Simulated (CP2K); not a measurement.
# Pade/SZV-MOLOPT-SR-GTH (core potential) run of C4H6 (2-butyne)

What is the vertical singlet–triplet gap of C4H6 (2-butyne) at Pade/SZV-MOLOPT-SR-GTH (core potential)? 

Program for the calculation: CP2K 2026.2.

1 further run of the same task is left out (it didn't finish).

## 1. The molecule

C4H6 has 10 atoms, charge 0, and is taken as a singlet. As SMILES, `CC#CC`. The coordinates come from a PBE0-D4/def2-TZVP relaxation.

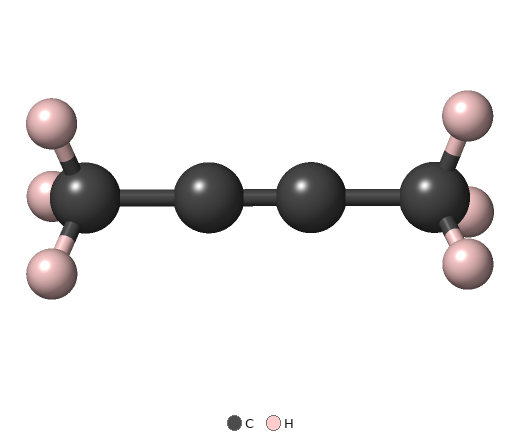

The structure, seen from a chosen angle (carbon dark grey, hydrogen pink).

## 2. The energy at Pade/SZV-MOLOPT-SR-GTH (core potential)

File mol.inp:

```
&GLOBAL
   PROJECT_NAME mol
   RUN_TYPE ENERGY
   PRINT_LEVEL MEDIUM
&END GLOBAL

&FORCE_EVAL
   METHOD Quickstep
   &DFT
      BASIS_SET_FILE_NAME BASIS_MOLOPT
      POTENTIAL_FILE_NAME GTH_POTENTIALS
      &QS
         METHOD GPW
         EPS_DEFAULT 1.0E-10
      &END QS
      &MGRID
         CUTOFF 400
         REL_CUTOFF 50
         NGRIDS 4
      &END MGRID
      &POISSON
         PERIODIC NONE
         POISSON_SOLVER MULTIPOLE
      &END POISSON
      &SCF
         SCF_GUESS ATOMIC
         EPS_SCF 1.0E-06
         MAX_SCF 100
         ADDED_MOS 3
         &DIAGONALIZATION
            ALGORITHM STANDARD
         &END DIAGONALIZATION
         &MIXING
            METHOD PULAY_MIXING
            ALPHA 0.2
            NBUFFER 4
         &END MIXING
      &END SCF
      &XC
         &XC_FUNCTIONAL PADE
         &END XC_FUNCTIONAL
      &END XC
      &PRINT
         &MOMENTS
            PERIODIC F
            REFERENCE COM
            MAX_MOMENT 1
         &END MOMENTS
         &MO ON
            ENERGIES T
            OCCUPATION_NUMBERS T
            NDIGITS 6
            &EACH
               QS_SCF 0
            &END EACH
            ADD_LAST NUMERIC
         &END MO
         &HIRSHFELD OFF
         &END HIRSHFELD
      &END PRINT
   &END DFT
   &SUBSYS
      &CELL
         ABC 10.8 11.1 11.4
         PERIODIC NONE
      &END CELL
      &COORD
         C     -0.988400     1.211300    -1.318100
         C     -0.283900     0.351000    -0.385600
         C      0.299800    -0.361500     0.386500
         C      1.005100    -1.221500     1.318700
         H     -1.555600     0.623200    -2.044200
         H     -1.691300     1.865400    -0.795800
         H     -0.291300     1.844700    -1.872600
         H      2.083000    -1.195200     1.139600
         H      0.830200    -0.909200     2.351500
         H      0.675500    -2.259300     1.223000
      &END COORD
      &TOPOLOGY
         &CENTER_COORDINATES
         &END CENTER_COORDINATES
      &END TOPOLOGY
      &KIND C
         BASIS_SET SZV-MOLOPT-SR-GTH-q4
         POTENTIAL GTH-PADE-q4
      &END KIND
      &KIND H
         BASIS_SET SZV-MOLOPT-SR-GTH-q1
         POTENTIAL GTH-PADE-q1
      &END KIND
   &END SUBSYS
&END FORCE_EVAL
```

On the command line:

```
OMP_NUM_THREADS=1 cp2k.psmp mol.inp > mol.out
```

Standard output, cut to the lines that bear on the results:

```text
CP2K| version string:                                       CP2K version 2026.2
[...]
 GLOBAL| Method name                                                        CP2K
[...]
 GLOBAL| Run type                                                         ENERGY
[...]
 DFT| Spin restricted Kohn-Sham (RKS) calculation                            RKS
 DFT| Multiplicity                                                             1
[...]
 DFT| Charge                                                                   0
[...]
 FUNCTIONAL| PADE:
 QS| Method:                                                                 GPW
[...]
 QS| Density cutoff [a.u.]:                                                200.0
[...]
 QS| Relative density cutoff [a.u.]:                                        25.0
[...]
                             - Atoms:                                         10
[...]
                             - Spherical basis functions:                     22
[...]
 Number of electrons:                                                         22
[...]
     1 NoMix/Diag. 0.20E+00    0.5     1.37345943       -24.5931051538 -2.46E+01
[...]
    15 Pulay/Diag. 0.20E+00    0.8     0.00000068       -26.1346445655 -6.04E-06
  *** SCF run converged in    15 steps ***
[...]
  Overlap energy of the core charge distribution:               0.00003276898646
  Self energy of the core charge distribution:                -60.21883774264073
  Core Hamiltonian energy:                                     19.78991131047331
  Hartree energy:                                              23.24626610968376
  Exchange-correlation energy:                                 -8.95201701195630
  Total energy:                                               -26.13464456545349
[...]
                     Mulliken Population Analysis
 #  Atom  Element  Kind  Atomic population                           Net charge
       1     C        1          4.384525                             -0.384525
       2     C        1          4.051967                             -0.051967
       3     C        1          4.051871                             -0.051871
       4     C        1          4.384517                             -0.384517
       5     H        2          0.854550                              0.145450
       6     H        2          0.854545                              0.145455
       7     H        2          0.854544                              0.145456
       8     H        2          0.854451                              0.145549
       9     H        2          0.854522                              0.145478
      10     H        2          0.854507                              0.145493
 # Total charge                             22.000000                 -0.000000
[...]
  Dipole moment [Debye]
    X=  0.1597486E-02 Y= -0.9444997E-03 Z=  0.8972387E-03  Total=      0.0020613
 ENERGY| Total FORCE_EVAL ( QS ) energy [hartree]            -26.134644565453492
[...]
```

Run time: 15 s. Hardware: 1 thread of AMD EPYC 9R14 (Zen 4), shared host; peak memory 1.4 GiB.

## 3. The triplet, same level

File run.inp:

```
&GLOBAL
 PROJECT_NAME run
 RUN_TYPE ENERGY
 PRINT_LEVEL MEDIUM
&END GLOBAL
&FORCE_EVAL
 METHOD QUICKSTEP
 &DFT
  BASIS_SET_FILE_NAME BASIS_MOLOPT
  POTENTIAL_FILE_NAME GTH_POTENTIALS
  MULTIPLICITY 3
  UKS T
  # Quickstep
  &QS
   METHOD GPW
   EPS_DEFAULT 1.0E-10
  &END QS
  &MGRID
   CUTOFF 400
   REL_CUTOFF 50
   NGRIDS 4
  &END MGRID
  # cluster boundary conditions
  &POISSON
   PERIODIC NONE
   POISSON_SOLVER MULTIPOLE
  &END POISSON
  # SCF settings
  &SCF
   SCF_GUESS ATOMIC
   EPS_SCF 1.0E-06
   MAX_SCF 50
   &OT
    MINIMIZER DIIS
    PRECONDITIONER FULL_ALL
   &END OT
   &OUTER_SCF
    EPS_SCF 1.0E-06
    MAX_SCF 5
   &END OUTER_SCF
  &END SCF
  # functional
  &XC
   &XC_FUNCTIONAL PADE
   &END XC_FUNCTIONAL
  &END XC
  # extra output
  &PRINT
   &MOMENTS
    PERIODIC F
    REFERENCE COM
    MAX_MOMENT 1
   &END MOMENTS
   &MO_CUBES
    NLUMO 3
    NHOMO -1
    WRITE_CUBE F
   &END MO_CUBES
   &HIRSHFELD OFF
   &END HIRSHFELD
  &END PRINT
 &END DFT
 &SUBSYS
  &CELL
   ABC 10.8 11.1 11.4
   PERIODIC NONE
  &END CELL
  &COORD
   C     -0.988400     1.211300    -1.318100
   C     -0.283900     0.351000    -0.385600
   C      0.299800    -0.361500     0.386500
   C      1.005100    -1.221500     1.318700
   H     -1.555600     0.623200    -2.044200
   H     -1.691300     1.865400    -0.795800
   H     -0.291300     1.844700    -1.872600
   H      2.083000    -1.195200     1.139600
   H      0.830200    -0.909200     2.351500
   H      0.675500    -2.259300     1.223000
  &END COORD
  &TOPOLOGY
   &CENTER_COORDINATES
   &END CENTER_COORDINATES
  &END TOPOLOGY
  &KIND C
   BASIS_SET SZV-MOLOPT-SR-GTH-q4
   POTENTIAL GTH-PADE-q4
  &END KIND
  &KIND H
   BASIS_SET SZV-MOLOPT-SR-GTH-q1
   POTENTIAL GTH-PADE-q1
  &END KIND
 &END SUBSYS
&END FORCE_EVAL
```

On the command line:

```
OMP_NUM_THREADS=1 cp2k.psmp -i run.inp > run.out 2>&1
```

Standard output, cut to the lines that bear on the results:

```text
CP2K| version string:                                       CP2K version 2026.2
[...]
 GLOBAL| Method name                                                        CP2K
[...]
 GLOBAL| Run type                                                         ENERGY
[...]
 DFT| Spin unrestricted (spin-polarized) Kohn-Sham calculation               UKS
 DFT| Multiplicity                                                             3
[...]
 DFT| Charge                                                                   0
[...]
 FUNCTIONAL| PADE:
 QS| Method:                                                                 GPW
[...]
 QS| Density cutoff [a.u.]:                                                200.0
[...]
 QS| Relative density cutoff [a.u.]:                                        25.0
[...]
                             - Atoms:                                         10
[...]
                             - Spherical basis functions:                     22
[...]
 Number of electrons:                                                         12
[...]
     1 OT DIIS     0.15E+00    0.9     0.18968517       -23.7342092851 -2.37E+01
[...]
    34 OT DIIS     0.15E+00    1.3     0.00000089       -25.8697053736 -7.07E-11
  *** SCF run converged in    34 steps ***
[...]
  Overlap energy of the core charge distribution:               0.00003276898646
  Self energy of the core charge distribution:                -60.21883774264073
  Core Hamiltonian energy:                                     20.38286337971166
  Hartree energy:                                              22.99889863427019
  Exchange-correlation energy:                                 -9.03266241397392
  Total energy:                                               -25.86970537364634
[...]
  Dipole moment [Debye]
    X= -0.2280496E-02 Y= -0.2584116E-01 Z= -0.1973026E-01  Total=      0.0325922
[...]
 HOMO - LUMO gap [eV] :    0.816413
 ENERGY| Total FORCE_EVAL ( QS ) energy [hartree]            -25.869705373646340
[...]
```

Wall time 46 s (1 thread of AMD EPYC 9R14 (Zen 4), shared host); peak memory 1.1 GiB.

## 4. Summary of results

At Pade/SZV-MOLOPT-SR-GTH (core potential):

| quantity | value |
| --- | --- |
| singlet: total energy | -26.13464 Eh |
| singlet: dipole moment | 0.00 D |
| singlet: HOMO energy | -5.27 eV |
| singlet: LUMO energy | 3.05 eV |
| singlet: HOMO–LUMO gap | 8.32 eV |
| triplet: total energy | -25.86971 Eh |
| triplet: dipole moment | 0.03 D |
| triplet: ⟨S²⟩ | 2.003 |
| vertical energy of the triplet above the singlet | 7.209 eV |

**Reading.** At this shape the triplet lies 7.21 eV (166 kcal/mol) above the singlet. In a minimal basis such a difference can be off by several eV, whatever the method.
